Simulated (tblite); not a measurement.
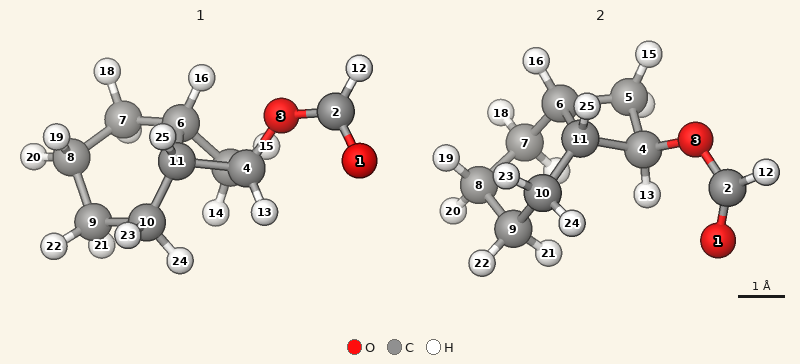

Two geometries of C₉H₁₄O₂, drawn at one scale. One is the start of a relaxation, the other its converged end. Style: ball-and-stick. Shown at a tilt.

All numbers below come from tblite, GFN2-xTB geometry optimisation, gas phase. 

**Which geometry has the lower energy?**

Structure 2 is the relaxed one. The energy falls by 162.8 kJ/mol in 130 geometry steps. An H atom moves most after the best rigid fit: 2.53 Å. By element the largest moves are H 2.53 Å, O 2.16 Å, C 1.68 Å. Among the contacts that change: C–O 1.274 → 1.196 Å, C–C 1.479 → 1.528 Å, C–C 1.510 → 1.547 Å, C–O 1.353 → 1.317 Å. Among the angles between lasting bonds that change: O–C–H 122.9° → 108.6°, C–C–C 109.0° → 119.8°, C–O–C 128.4° → 117.9°. Groups turn about C–O by about 25°.

The GFN2-xTB geometry optimisation behind this (25 atoms in its input) took 0.86 s on 2 threads of Intel Xeon 6975P-C, with a peak memory of 0.18 GiB. The host was shared, so the time is rough.
